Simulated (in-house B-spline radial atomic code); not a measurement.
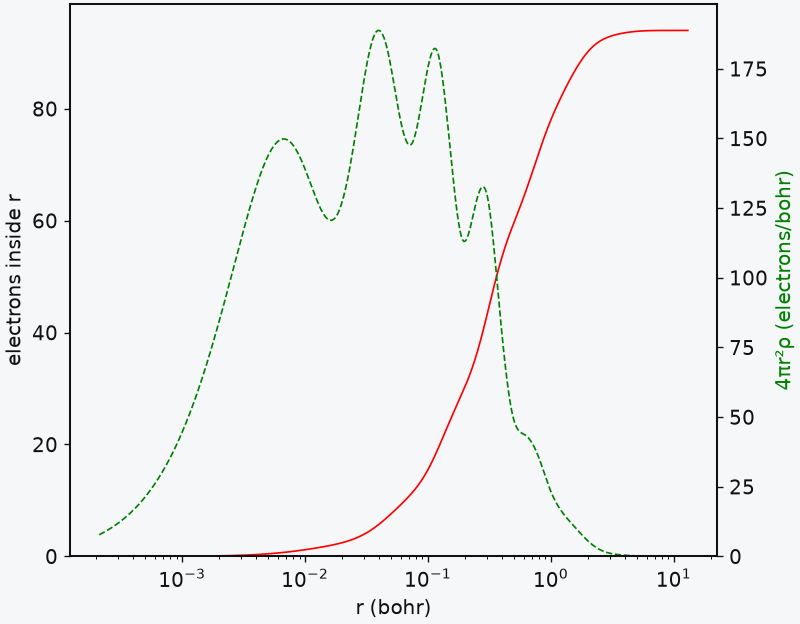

Am⁺ (Z = 95, 94 electrons) in the configuration [Rn] 5f7 7s1 (high spin). All numbers are computed, not measured: scalar-relativistic (spin-free one-electron X2C) PBE0, spin-polarised, spherical fractional occupations, Fermi nucleus, basis-set limit (an in-house B-spline radial code). Radial functions and radii carry no picture-change correction.

```
Z = 95
electrons = 94.0
configuration = [Rn] 5f7 7s1
hamiltonian = x2c
method = pbe0
spin_polarised = True
nucleus = fermi
rms_radius = 5.9048
mass_number = 243
atomic_mass = 243.061379889
speed_of_light = 137.035999084
```

The plot shows the number of electrons inside radius r (solid) and the radial density 4πr²ρ (dashed).

**Describe it and give its main numbers.**

The count levels off at 94 electrons. Half of them lie within 0.333 bohr, 90 % within 1.38 bohr and 99 % within 3.14 bohr. The radial density has minima at 0.016, 0.071 and 0.20 bohr, where the count stands at 2.0, 10.9 and 30.1; these part the shells that the density resolves.

The calculation behind this needed 0.94 s of wall time on one thread (processor not recorded).
